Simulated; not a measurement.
## Cr3SbC antiperovskite: lattice stability ahead of a resistivity run

Question: is the lattice of Cr3SbC antiperovskite stable, and if so, what are its coupling constant and resistivity?

Calculated with an electronic-structure code; DFT PBE, scalar-relativistic, plane waves, PAW.

The structure was built from a prototype and need not be the compound's stable phase.

## 1. Set-up

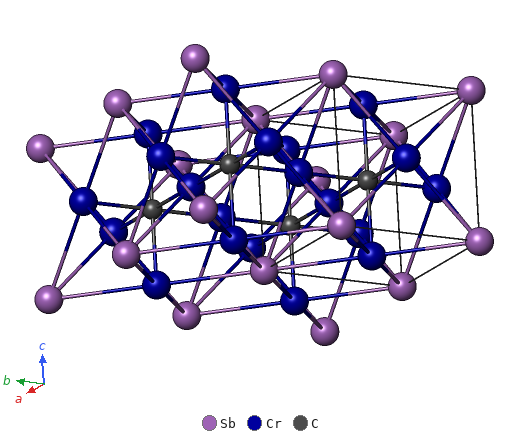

Start, viewed from a free direction; antimony purple, chromium blue, carbon dark grey. 2×2×1 cells are drawn. Some periodic images of atoms are drawn too.

## 2. Rough relaxation

Large forces or a large pressure at the start call for a first relaxation with loose thresholds.

The input, input.yaml:

```yaml
crystal:
  lattice:
    - [4.12191, 0.0, 0.0]
    - [0.0, 4.12191, 0.0]
    - [0.0, 0.0, 4.12191]
  atoms:
    - { symbol: Sb, position: [0.0, 0.0, 0.0], spin: -0.12 }
    - { symbol: Cr, position: [0.5, 0.5, 0.0], spin: 1.54 }
    - { symbol: Cr, position: [0.5, 0.0, 0.5], spin: 1.54 }
    - { symbol: Cr, position: [0.0, 0.5, 0.5], spin: 1.54 }
    - { symbol: C, position: [0.5, 0.5, 0.5], spin: -0.15 }
kpoints:
  mp_grid: { grid: [6, 6, 6] }
hamiltonian:
  xc: pbe
scf:
  occupations: { method: gaussian, width: 0.1 }
output:
  forces: true
  stress: true
  eigenvalues: true
  populations: true
magnetization:
  spin_polarized: true
relax:
  adjacent_minimum: "off"
  f_tol: 0.05
  max_steps: 80
  cell: { stress_tol: 0.5 }
```

Run with:

```bash
$ dft run input.yaml --threads 4 --pin off --max-ram 16384MiB --backend cpu --events-out ev --progress --plain --runs-dir out
```

Numbers of over 12 decimals in the logs are rounded to 6 here.

The program printed:

```text
The last accepted step is kept in <dir> (removed where the run ends without a failure and the disk answers)
Engine: dft, aarch64-unknown-linux-gnu
Pseudopotentials: kind: paw
Pseudopotential: Sb, paw, valence charge 15, recommended cutoff 420 eV (normal), Sb.paw
Pseudopotential: Cr, paw, valence charge 14, recommended cutoff 420 eV (normal), Cr.paw
Pseudopotential: C, paw, valence charge 4, recommended cutoff 420 eV (normal), C.paw
Functional definition: PBE
  parameter kappa = 0.804
  parameter beta = 0.066725
  exchange = pbe_x(kappa = kappa, mu = beta*pi^2/3)
  correlation = pbe_c(beta = beta)
Crystal: 5 atoms, lattice volume = 70.032 Å³
Basis set: ecut = 420 eV, 1357 PW (Γ), exchange–correlation on 60×60×60 points (8 copies of the dense FFT grid, shifted against one another)
Bands: 40, of which v1, the nominal top of the filled ones, is band 31 counted from 1 (30 counted from 0)
Symmetry: 48 space group operations
Space group: Pm-3m (ITA 221), of the structure as read, at distance tolerance 4.1e-5 Å
Magnetic group: BNS 221.92 (UNI 1594), of the structure as read, at distance tolerance 4.1e-5 Å
k-points: 20 of 216
Non-local potential: Sb, projectors of the file, l = 0: 2, l = 1: 2, l = 2: 2, l = 3: 2
Non-local potential: Cr, projectors of the file, l = 0: 3, l = 1: 2, l = 2: 3, l = 3: 1
Non-local potential: C, projectors of the file, l = 0: 2, l = 1: 2, l = 2: 1
PAW form: soft (Blöchl's): semilocal exchange-correlation on the pseudo side does not see the compensation charge
PAW one-centre angular grid: Sb, 590 points (default); XC on 64 Gauss nodes
PAW one-centre angular grid: Cr, 590 points (default); XC on 64 Gauss nodes
PAW one-centre angular grid: C, 110 points (default); XC on 64 Gauss nodes
Initial density: superposition of atomic densities (chi_scale 0.1, normalization cell, long waves kept (reshape's long-wave potential 0.01 eV rms))
Starting moments: Σ|m| = 4.89 μB on 5 of 5 sites
Initial wavefunctions: pseudopotential atomic-orbital guess
Functional: x = pbe(κ = 0.804, μ = 0.219515), c = pbe(β = 0.066725)
SCF iter   1: F=—  HF=-16865.397855 eV  |F-HF|=—  |Δ(HF+E_count)|=         —  Δρ=7.02e-2 (↑7.02e-2 ↓5.91e-2)  dr2=1.19e1  dr2_m=1.26e-1  M=3.855 μB ∫|m|=4.111 μB  β_m=0.30  ethr=3.10e-3  ⟨swp⟩=5.7  Hψ=5436  notcnv=0
Mixer restart at iter 1: flushing history
preconditioner: auto → Kerker (q_TF=auto, 2.666 Å⁻¹)  [metal: Δε(μ)=0.009 eV  Ē_g=6.277 eV  σ=0.100 eV  W_gap=0.05  n_scr=26 (ndim 8)  ℏωp=23.1 eV  f_vac=0.000  D(μ)=8.86/eV (n_scr^D=122)]
spin=Collinear: Kerker preconditioning applied to the charge; magnetization (m = ρ↑ − ρ↓) channel mixes plain (no charge-response kernel on spin).
SCF iter   2: F=—  HF=-16866.008812 eV  |F-HF|=—  |Δ(HF+E_count)|=   6.11e-1  Δρ=3.51e-2 (↑3.16e-2 ↓3.51e-2)  dr2=3.59e0  dr2_m=7.29e-2  M=3.984 μB ∫|m|=4.279 μB  β_m=0.43  ethr=3.10e-3  ⟨swp⟩=2.7  Hψ=3353  notcnv=0  defer=96
SCF iter   3: F=—  HF=-16867.438603 eV  |F-HF|=—  |Δ(HF+E_count)|=    1.43e0  Δρ=1.59e-2 (↑1.39e-2 ↓1.59e-2)  dr2=6.91e-1  dr2_m=3.68e-2  M=4.079 μB ∫|m|=4.444 μB  β_m=0.71  ethr=3.10e-3  ⟨swp⟩=2.1  Hψ=2590  notcnv=0  defer=95
SCF iter   4: F=—  HF=-16867.418719 eV  |F-HF|=—  |Δ(HF+E_count)|=   1.99e-2  Δρ=9.12e-3 (↑9.12e-3 ↓4.47e-3)  dr2=1.17e-1  dr2_m=6.52e-3  M=4.197 μB ∫|m|=4.652 μB  β_m=0.86  ethr=1.13e-3  ⟨swp⟩=2.5  Hψ=2744  notcnv=0  defer=79
SCF iter   5: F=—  HF=-16867.585084 eV  |F-HF|=—  |Δ(HF+E_count)|=         —  Δρ=1.60e-2 (↑1.60e-2 ↓1.33e-2)  dr2=7.73e-3  dr2_m=1.37e-1  M=4.817 μB ∫|m|=5.310 μB  β_m=1.00  ethr=1.93e-4  ⟨swp⟩=2.0  Hψ=2537  notcnv=0  defer=78
Mixer restart at iter 5: flushing history
SCF iter   6: F=—  HF=-16867.537271 eV  |F-HF|=—  |Δ(HF+E_count)|=   4.78e-2  Δρ=2.07e-3 (↑1.28e-3 ↓2.07e-3)  dr2=5.59e-3  dr2_m=2.53e-4  M=4.803 μB ∫|m|=5.341 μB  β_m=0.86  ethr=8.20e-5  ⟨swp⟩=2.3  Hψ=2858  notcnv=0  defer=81
SCF iter   7: F=—  HF=-16867.538862 eV  |F-HF|=—  |Δ(HF+E_count)|=   1.59e-3  Δρ=3.68e-3 (↑3.68e-3 ↓1.05e-3)  dr2=4.80e-3  dr2_m=3.23e-3  M=4.877 μB ∫|m|=5.432 μB  β_m=0.65  ethr=9.17e-6  ⟨swp⟩=2.1  Hψ=3214  notcnv=0  defer=71
SCF iter   8: F=—  HF=-16867.537200 eV  |F-HF|=—  |Δ(HF+E_count)|=   1.66e-3  Δρ=1.34e-3 (↑1.34e-3 ↓9.57e-4)  dr2=1.78e-4  dr2_m=8.27e-4  M=4.864 μB ∫|m|=5.419 μB  β_m=0.39  ethr=7.86e-6  ⟨swp⟩=2.2  Hψ=2483  notcnv=0  defer=72
SCF iter   9: F=—  HF=-16867.537254 eV  |F-HF|=—  |Δ(HF+E_count)|=   5.44e-5  Δρ=5.56e-4 (↑4.49e-4 ↓5.56e-4)  dr2=2.67e-5  dr2_m=1.58e-4  M=4.877 μB ∫|m|=5.437 μB  β_m=0.76  ethr=2.92e-7  ⟨swp⟩=2.0  Hψ=2807  notcnv=0  defer=74
SCF iter  10: F=—  HF=-16867.537312 eV  |F-HF|=—  |Δ(HF+E_count)|=   5.79e-5  Δρ=5.85e-5 (↑3.47e-5 ↓5.85e-5)  dr2=3.30e-6  dr2_m=6.19e-7  M=4.897 μB ∫|m|=5.463 μB  β_m=0.88  ethr=4.37e-8  ⟨swp⟩=2.3  Hψ=2870  notcnv=0  defer=74
SCF iter  11: F=—  HF=-16867.537285 eV  |F-HF|=—  |Δ(HF+E_count)|=   2.67e-5  Δρ=2.82e-5 (↑1.52e-5 ↓2.82e-5)  dr2=3.87e-7  dr2_m=2.52e-7  M=4.897 μB ∫|m|=5.463 μB  β_m=0.94  ethr=5.41e-9  ⟨swp⟩=2.3  Hψ=2728  notcnv=0  defer=74
SCF iter  12: F=—  HF=-16867.537286 eV  |F-HF|=—  |Δ(HF+E_count)|=   2.51e-7  Δρ=7.79e-6 (↑5.41e-6 ↓7.79e-6)  dr2=1.28e-7  dr2_m=3.41e-9  M=4.898 μB ∫|m|=5.464 μB  β_m=0.97  ethr=6.34e-10  ⟨swp⟩=2.0  Hψ=2840  notcnv=0  defer=74
SCF iter  13: F=—  HF=-16867.537286 eV  |F-HF|=—  |Δ(HF+E_count)|=   4.09e-8  Δρ=4.80e-6 (↑4.80e-6 ↓2.78e-6)  dr2=1.20e-8  dr2_m=7.95e-9  M=4.898 μB ∫|m|=5.464 μB  β_m=0.96  ethr=2.09e-10  ⟨swp⟩=2.0  Hψ=2139  notcnv=0  defer=74
SCF iter  14: F=-16867.537286 eV  HF=-16867.537286 eV  |F-HF|=8.47e-9  |Δ(HF+E_count)|=  6.26e-10  Δρ=2.22e-6 (↑2.22e-6 ↓1.53e-6)  dr2=9.87e-9  dr2_m=1.42e-10  M=4.898 μB ∫|m|=5.464 μB  ethr=1.97e-11  ⟨swp⟩=7.1  Hψ=5656  notcnv=0
SCF 1 converged in 14 iterations: F = -16867.537286 eV  dr2 = 9.87e-9
  greatest PAW one-centre occupation: 1.000 electrons in one spin orbital (limit 2), on the Cr atom at site 3 (counted from 0), in its partial waves of l = 0
relax step   1: F+E_penalty+E_count = -16867.53728570 eV  Δ(F+E_penalty+E_count) = +0.000e0 eV  max|allowed force component| = 5.191e-29 eV/Å  Δτ_max = 0.0000 Å  P = -15.201 GPa  Ω = 70.032 Å³  (14 SCF iters, dr2 threshold 1.00e-7 eV, accepted)
Crystal: 5 atoms, lattice volume = 63.164 Å³
Basis set: ecut = 420 eV, 1237 PW (Γ), exchange–correlation on 60×60×60 points (8 copies of the dense FFT grid, shifted against one another)
Initial density: handed on by an earlier stage of this run
Starting moments: Σ|m| = 4.89 μB on 5 of 5 sites; this step starts from the density that it was given
Initial wavefunctions: those handed on with the density
[...]
SCF iter   8: F=—  HF=-16867.968836 eV  |F-HF|=—  |Δ(HF+E_count)|=   1.07e-5  Δρ=1.95e-5 (↑1.95e-5 ↓4.22e-6)  dr2=3.03e-7  dr2_m=5.18e-8  M=3.644 μB ∫|m|=3.955 μB  β_m=0.90  ethr=1.87e-9  ⟨swp⟩=2.3  Hψ=2693  notcnv=0
SCF iter   9: F=-16867.968837 eV  HF=-16867.968837 eV  |F-HF|=3.06e-8  |Δ(HF+E_count)|=   1.04e-6  Δρ=5.39e-6 (↑5.39e-6 ↓1.86e-6)  dr2=3.47e-8  dr2_m=2.21e-9  M=3.644 μB ∫|m|=3.956 μB  ethr=4.97e-10  ⟨swp⟩=2.0  Hψ=5578  notcnv=0
SCF 3 converged in 9 iterations: F = -16867.968837 eV  dr2 = 3.47e-8
relax step   3: F+E_penalty+E_count = -16867.96883678 eV  Δ(F+E_penalty+E_count) = -4.367e-3 eV  max|allowed force component| = 9.550e-29 eV/Å  Δτ_max = 0.0000 Å  P = +0.835 GPa  Ω = 62.238 Å³  energy of the carried Pulay correction = +7.143e-3 eV  (9 SCF iters, dr2 threshold 5.00e-7 eV, accepted)
[...]
relax step   4: F+E_penalty+E_count = -16867.96927362 eV  Δ(F+E_penalty+E_count) = -4.368e-4 eV  max|allowed force component| = 2.519e-29 eV/Å  Δτ_max = 0.0000 Å  P = +0.015 GPa  Ω = 62.499 Å³  energy of the carried Pulay correction = +6.890e-3 eV  (8 SCF iters, dr2 threshold 5.00e-7 eV, accepted)
Basis set: ecut = 420 eV, 1213 PW (Γ), exchange–correlation on 54×54×54 points (8 copies of the dense FFT grid, shifted against one another)
Initial wavefunctions: pseudopotential atomic-orbital guess (no wavefunctions were taken with the density)
iter 1 solved again at ethr=1.16e-7 eV; its pass at ethr=3.10e-3 eV (dr2=7.05e-5 eV) is discarded
SCF iter   1: F=—  HF=-16867.963391 eV  |F-HF|=—  |Δ(HF+E_count)|=         —  Δρ=1.66e-4 (↑1.66e-4 ↓1.55e-4)  dr2=3.99e-5  dr2_m=1.49e-6  M=3.663 μB ∫|m|=3.979 μB  β_m=0.65  ethr=1.16e-7  ⟨swp⟩=3.1  Hψ=9304  notcnv=0
preconditioner: auto → none  [metal: Δε(μ)=0.015 eV  Ē_g=6.177 eV  σ=0.100 eV  W_gap=0.08  n_scr=6 (ndim 8)  ℏωp=24.4 eV  f_vac=0.000  D(μ)=4.97/eV (n_scr^D=56)]
SCF iter   2: F=—  HF=-16867.963442 eV  |F-HF|=—  |Δ(HF+E_count)|=   5.17e-5  Δρ=1.10e-4 (↑1.10e-4 ↓1.08e-4)  dr2=5.61e-5  dr2_m=7.09e-8  M=3.663 μB ∫|m|=3.980 μB  β_m=0.34  ethr=6.55e-8  ⟨swp⟩=2.0  Hψ=2148  notcnv=0
SCF iter   3: F=—  HF=-16867.963462 eV  |F-HF|=—  |Δ(HF+E_count)|=   2.00e-5  Δρ=6.07e-5 (↑5.68e-5 ↓6.07e-5)  dr2=2.16e-6  dr2_m=1.35e-7  M=3.663 μB ∫|m|=3.979 μB  β_m=0.64  ethr=6.55e-8  ⟨swp⟩=2.0  Hψ=2146  notcnv=0
SCF iter   4: F=—  HF=-16867.963511 eV  |F-HF|=—  |Δ(HF+E_count)|=   4.88e-5  Δρ=2.63e-5 (↑2.63e-5 ↓9.75e-6)  dr2=7.72e-7  dr2_m=6.80e-8  M=3.664 μB ∫|m|=3.980 μB  β_m=0.59  ethr=3.53e-9  ⟨swp⟩=2.2  Hψ=2214  notcnv=0
SCF iter   5: F=—  HF=-16867.963512 eV  |F-HF|=—  |Δ(HF+E_count)|=   8.15e-7  Δρ=7.77e-6 (↑6.47e-6 ↓7.77e-6)  dr2=9.39e-8  dr2_m=8.83e-9  M=3.664 μB ∫|m|=3.980 μB  β_m=0.64  ethr=1.27e-9  ⟨swp⟩=2.5  Hψ=2586  notcnv=0
SCF iter   6: F=—  HF=-16867.963513 eV  |F-HF|=—  |Δ(HF+E_count)|=   9.04e-7  Δρ=6.36e-6 (↑6.36e-6 ↓2.38e-6)  dr2=2.34e-8  dr2_m=8.92e-9  M=3.664 μB ∫|m|=3.980 μB  β_m=0.82  ethr=1.54e-10  ⟨swp⟩=2.0  Hψ=2137  notcnv=0
SCF iter   7: F=—  HF=-16867.963513 eV  |F-HF|=—  |Δ(HF+E_count)|=   1.43e-7  Δρ=8.79e-7 (↑8.79e-7 ↓5.90e-7)  dr2=4.73e-10  dr2_m=2.22e-10  M=3.664 μB ∫|m|=3.980 μB  β_m=0.89  ethr=3.84e-11  ⟨swp⟩=2.7  Hψ=2820  notcnv=0
SCF iter   8: F=-16867.963513 eV  HF=-16867.963513 eV  |F-HF|=4.37e-11  |Δ(HF+E_count)|=  6.95e-10  Δρ=2.05e-7 (↑1.22e-7 ↓2.05e-7)  dr2=6.08e-11  dr2_m=4.23e-12  M=3.664 μB ∫|m|=3.980 μB  ethr=1.00e-12  ⟨swp⟩=1.4  Hψ=4227  notcnv=0
SCF 5 converged in 8 iterations: F = -16867.963513 eV  dr2 = 6.08e-11
relax step   5: F+E_penalty+E_count = -16867.96351304 eV  Δ(F+E_penalty+E_count) = +5.761e-3 eV  max|allowed force component| = 1.530e-29 eV/Å  Δτ_max = 0.0000 Å  P = -0.028 GPa  Ω = 62.499 Å³  stress off target by 2.81e-2 GPa  SCF on the basis re-selected at this cell (its energy is not comparable with the rows above)  (8 SCF iters)
basis re-selected at this cell: Δ(F+E_penalty+E_count) = +5.761e-3 eV, ΔP = -0.043 GPa vs the last step (what re-selecting the basis moved, of the pressure what is left beyond the Pulay correction that the steps carried, after the strain that the cell walked since its last selection, with what the two solves' SCF thresholds leave and, on support functions, any second-order correction that the steps lacked; it is no measure of the basis error at this ecutwfc). The dense FFT grid was sized anew with the basis: this SCF ran on 27×27×27 points, the steps before it on 30×30×30, so part of this shift can come from that change (see relax.cell in the input reference). [rest of the remark cut]
SCF converged after 8 iterations
Magnetization: 3.6642 μB (32.3321 up, 28.6679 down)
Absolute magnetization: 3.9828 μB (∫|ρ↑−ρ↓|, with the PAW one-centre terms)
Spin contamination: 0.0427 ħ² per cell (⟨S²⟩ above its minimum at these occupations)
Per-site moments (μB) at R_I (Å): [(-0.062595, 1.157532), (1.009777, 0.818498), (1.009777, 0.818498), (1.009777, 0.818498), (-0.074262, 0.818498)]
Free energy (F): -16867.963513 eV
Harris-Foulkes:  -16867.963513 eV  (|F-HF|=4.37e-11)
Internal energy: -16867.938622 eV  (E = F + TS)
E sigma→0 (E₀):  -16867.951068 eV
Entropy (-TS):   -0.024891 eV (-4.978 meV/atom)
Fermi energy:    17.368274 eV
--- Per-component energies (eV) ---
  E_band       = -537.736254
  E_kinetic    = 1333.570905
  E_local      = -5190.971267  (includes V_loc(G=0)·N_el)
  E_nonlocal   = 633.612562
  E_hartree    = 2305.656185
  E_xc         = -607.603941
  E_vxc        = -693.423669  (∫ρ·V_xc dr)
  E_paw        = -8267.327999  (= ΣΔE_a)
  E_vpaw       = -1231.838749  (= ΣTr[D̂ρ^β])
  E_aug_tail   = 0.001162  (compensation charges beyond the density's cutoff)
  E_ewald      = -7074.876229
  E_smearing   = -0.024891  (= −TS)
  E_closure    = -0.000000  (closes the sum)
  Σ components = -16867.963513   (vs F -16867.963513, Δ=0.00e0)
--- Forces (eV/Å), atoms counted from 1 ---
  atom   1  Sb    -0.00000000    -0.00000000     0.00000000
  atom   2  Cr    -0.00000000    -0.00000000    -0.00000000
  atom   3  Cr    -0.00000000     0.00000000    -0.00000000
  atom   4  Cr     0.00000000     0.00000000    -0.00000000
  atom   5  C      0.00000000    -0.00000000     0.00000000
  max |Σ_I F_I| component: 2.87e-29 eV/Å
--- Stress (GPa, compression-positive) ---
       -0.028072      -0.000000      -0.000000
       -0.000000      -0.028072       0.000000
       -0.000000       0.000000      -0.028072
  P = ⅓ Tr σ = -0.0281 GPa (-0.281 kbar)
--- Band table (eV; the first three rows and the last of 40) ---
  k-point 0 ↑: bands = [... 27 lower, 16.8205, 16.8205, 16.8205, 17.4810, 17.4810, 18.0100, 18.0100, 18.0100, ... 5 higher]
  k-point 1 ↑: bands = [... 27 lower, 16.3828, 16.7036, 16.8328, 16.8328, 17.4752, 18.4817, 18.5094, 18.5094, ... 5 higher]
  k-point 2 ↑: bands = [... 27 lower, 16.2983, 16.4377, 16.9226, 16.9226, 17.4137, 18.0408, 18.7605, 18.9863, ... 5 higher]
  k-point 19 ↓: bands = [... 27 lower, 16.8339, 17.1315, 17.1315, 17.1315, 18.9370, 18.9370, 19.5175, 19.5175, ... 5 higher]
--- Relaxed structure (4 steps of the walk, 4 accepted, 1 SCFs on fresh bases) ---
  F+E_penalty+E_count = -16867.96351304 eV   max|allowed force component| = 1.530e-29 eV/Å   (the final SCF, on the basis selected at the relaxed cell)
  cell:  # Å, volume = 62.4988 Å³
    - [3.968477, 0, 0]
    - [0, 3.968477, 0]
    - [0, 0, 3.968477]
  atoms:
    - { symbol: Sb, position: [0, 0, 0] }
    - { symbol: Cr, position: [0.5, 0.5, 0] }
    - { symbol: Cr, position: [0.5, 0, 0.5] }
    - { symbol: Cr, position: [0, 0.5, 0.5] }
    - { symbol: C, position: [0.5, 0.5, 0.5] }
--- Löwdin populations: 5 sites ---
  site symbol       q [e]    m [muB]
     0     Sb     14.7688    -0.1618
     1     Cr     13.7224     1.3083
     2     Cr     13.7224     1.3083
     3     Cr     13.7224     1.3083
     4      C      4.7431    -0.1236
  spilling = 0.005263 (of n_electrons = 61.000000)
```

Elapsed: 14 s, on 4 threads of Arm Neoverse V1, shared host; peak memory 0.47 GiB.

The steps of the relaxation:

```
step  energy less that of the first step (eV)  largest force component (eV/Å)  pressure (GPa)  volume (Å³)
   1                                   0.0000                          0.0000          -15.20        70.03
   2                                  -0.4272                          0.0000           -2.00        63.16
   3                                  -0.4316                          0.0000            0.83        62.24
   4                                  -0.4320                          0.0000            0.01        62.50
  5*                                  -0.4262                          0.0000           -0.03        62.50
```

Relaxation steps marked * repeat the geometry before them on a plane-wave basis chosen anew for their cell, so energy and pressure can jump there.

The run keeps the 48 symmetry operations that it works with, so distortions that break them were not tested.

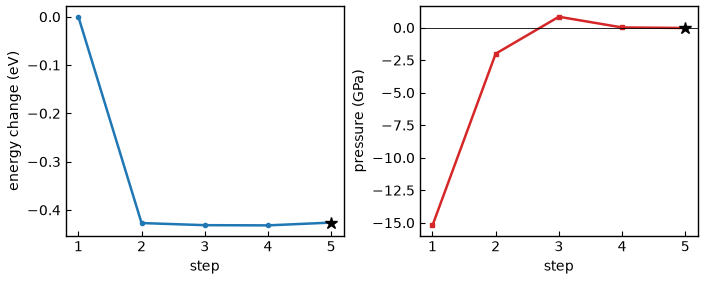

Energy and pressure along the relaxation. Stars mark steps on a basis chosen anew.

```
conventional cell, symmetrised  before  after   change
                         a (Å)   4.122  3.968   -3.7 %
                         b (Å)   4.122  3.968   -3.7 %
                         c (Å)   4.122  3.968   -3.7 %
              volume (Å³/atom)   14.01  12.50  -10.8 %
```

Final coordinates:

```cif
data_structure
_symmetry_space_group_name_H-M 'P 1'
_symmetry_Int_Tables_number 1
_cell_length_a 3.9685
_cell_length_b 3.9685
_cell_length_c 3.9685
_cell_angle_alpha 90.000
_cell_angle_beta 90.000
_cell_angle_gamma 90.000
_cell_volume 62.50
loop_
_atom_site_label
_atom_site_type_symbol
_atom_site_fract_x
_atom_site_fract_y
_atom_site_fract_z
_atom_site_occupancy
Sb1 Sb 0.00000 0.00000 0.00000 1
Cr2 Cr 0.50000 0.50000 0.00000 1
Cr3 Cr 0.50000 0.00000 0.50000 1
Cr4 Cr 0.00000 0.50000 0.50000 1
C5 C 0.50000 0.50000 0.50000 1
```

Numbers from this step:

```yaml
magnetization: 3.664 μB
absolute_magnetization: 3.983 μB
site_moments: -0.06260, 1.010, 1.010, 1.010, -0.07426 μB
pressure: -0.02807 GPa
volume_per_atom: 12.50 Å³
metallic_on_mesh: yes
gap_on_the_k_mesh: 0 eV
```

The largest force is now zero by symmetry and the largest stress component 0.028 GPa.

## 3. Relaxing cell and atoms

The structure is brought to rest under this functional.

input.yaml, the sections that differ from step 2:

```yaml
crystal:
  lattice:
    - [3.9684770158, 0.0, 0.0]
    - [0.0, 3.9684770158, 0.0]
    - [0.0, 0.0, 3.9684770158]
  atoms:
    - { symbol: Sb, position: [0.0, 0.0, 0.0] }
    - { symbol: Cr, position: [0.5, 0.5, 0.0], spin: 1.11 }
    - { symbol: Cr, position: [0.5, 0.0, 0.5], spin: 1.11 }
    - { symbol: Cr, position: [0.0, 0.5, 0.5], spin: 1.11 }
    - { symbol: C, position: [0.5, 0.5, 0.5] }
relax:
  adjacent_minimum: "off"
  f_tol: 0.005
  max_steps: 80
  cell: { stress_tol: 0.05 }
# kpoints, hamiltonian, scf, output, magnetization: as in step 2
```

The program printed:

```text
[the first part of the log is left out]
  atom   4  Cr     0.00000000     0.00000000     0.00000000
  atom   5  C      0.00000000    -0.00000000     0.00000000
  max |Σ_I F_I| component: 1.10e-28 eV/Å
--- Stress (GPa, compression-positive) ---
       -0.028057      -0.000000       0.000000
       -0.000000      -0.028057       0.000000
        0.000000       0.000000      -0.028057
  P = ⅓ Tr σ = -0.0281 GPa (-0.281 kbar)
--- Band table (eV; the first three rows and the last of 40) ---
[...]
- [3.9684770158, 0.0, 0.0]
    - [0.0, 3.9684770158, 0.0]
    - [0.0, 0.0, 3.9684770158]
  atoms:
    - { symbol: Sb, position: [0.0, 0.0, 0.0] }
    - { symbol: Cr, position: [0.5, 0.5, 0.0] }
    - { symbol: Cr, position: [0.5, 0.0, 0.5] }
    - { symbol: Cr, position: [0.0, 0.5, 0.5] }
    - { symbol: C, position: [0.5, 0.5, 0.5] }
--- Löwdin populations: 5 sites ---
  site symbol       q [e]    m [muB]
     0     Sb     14.7688    -0.1618
     1     Cr     13.7224     1.3083
     2     Cr     13.7224     1.3083
     3     Cr     13.7224     1.3083
     4      C      4.7431    -0.1236
  spilling = 0.005263 (of n_electrons = 61.000000)
```

The job ended after 5.9 s (4 threads; peak memory 0.44 GiB; 20 s of CPU time).

Little changed from the start: no atom moved by 0.005 Å and no cell edge by 0.1 %.

This step gave:

- pressure: -0.02806 GPa

The largest force is now zero by symmetry and the largest stress component 0.028 GPa, small enough for phonons.

[end of part 1 of 2]

[Logs are printed without paths, hosts, clocks, repeated set-up lines and the standing remarks that a program may print on its own settings, such as how far it seeks lower states.]

[Hosts, paths, dates, database ids (printed as entryN), source tags and the programs' standing remarks are cut or masked in the printed files.]
